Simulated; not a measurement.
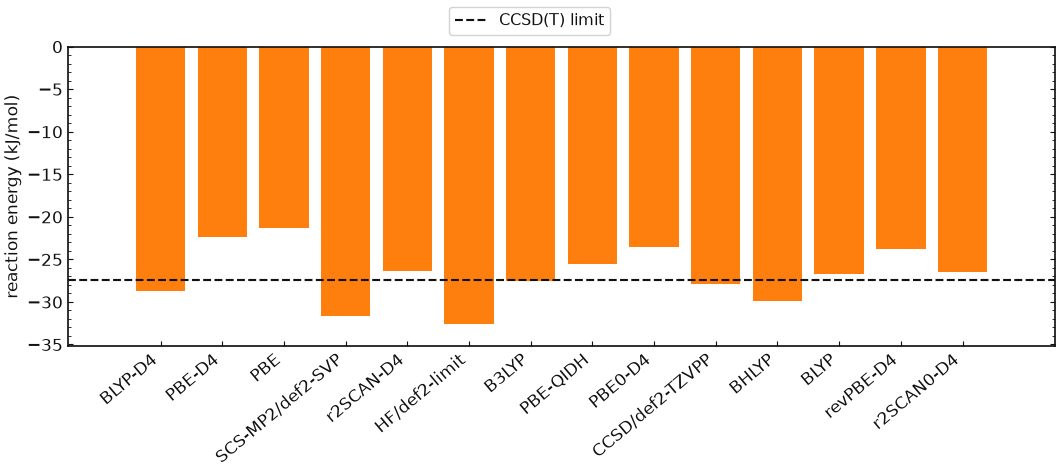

Electronic reaction energy of Si₂PH₇ ([SiH3]P[SiH3]) + CH₆OSSi ([SiH3]OCS) → CH₈OSSi₂ ([SiH3]OCS[SiH3]) + SiPH₅ ([SiH3]P) (SMILES in brackets) at several levels (functionals in def2-TZVPP unless a basis is named), isolated molecules at PBE0-D4 triple-zeta geometries, minima by their frequencies, no zero-point or thermal terms. The line is frozen-core CCSD(T) at the basis limit (MP2 extrapolated from triple and quadruple zeta, plus CCSD(T) less MP2 in a smaller set). PBE-QIDH holds a correlation term that converges slowly with the basis, so part of the distance to the limit is basis error. No dispersion term is added to PBE, B3LYP, PBE-QIDH, BHLYP and BLYP. The distance of SCS-MP2/def2-SVP and CCSD/def2-TZVPP to the limit includes basis error.

Which level comes closest to the line (CCSD(T) limit), and which misses most?

Closest B3LYP (−27.5 kJ/mol), against −27.4 kJ/mol; farthest PBE (−21.3 kJ/mol).

What range do the values span, the line included?

From −32.6 kJ/mol (HF/def2-limit) to −21.3 kJ/mol (PBE).

Note: one conformer of each flexible molecule.
